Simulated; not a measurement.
# The potential across 1T-SnS₂ under 1T-ZnBr₂

1T-SnS₂ under 1T-ZnBr₂ between vacuum on both sides (PBE-D3(BJ), 18 × 18 k-points in the plane). The curve is the electrostatic potential energy of an electron, averaged over planes parallel to the surface; zero is the valence edge.

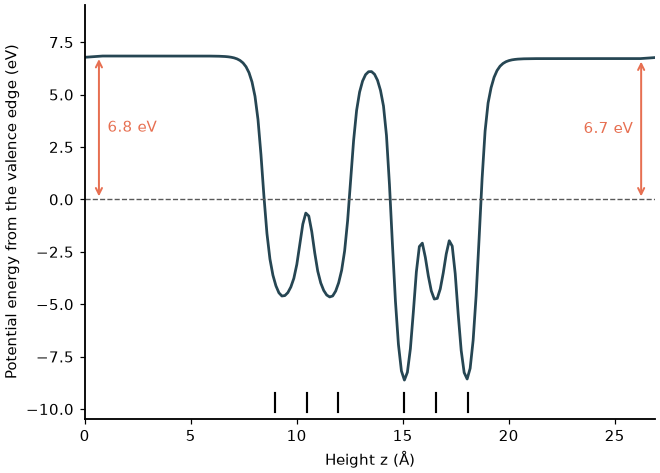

Away from the layers the potential is flat, and its height above the valence edge is the ionisation energy: 6.7 eV on the upper face and 6.8 eV on the lower one. The difference of 0.1 eV is the step that the slab's dipole makes between its two sides. The ticks at the foot mark the six atomic layers, 9.1 Å from the first to the last. Near the atoms the curve depends on how their cores are smoothed; only its flat parts count here. PBE puts the valence edge too high as a rule, so measured ionisation energies tend to be larger. Both sheets share one cell in the plane, so at least one of them is strained.

Unless a measurement is named, the values are calculated.

Cost of the run (SCF, bands and DOS, PBE-D3(BJ), ZnSnS2Br2, 6 atoms, k-mesh 18×18×1, cutoff 420 eV): 96 s of wall time on 2 threads of Intel Xeon at 2.50GHz (Skylake/Cascade Lake), shared host.
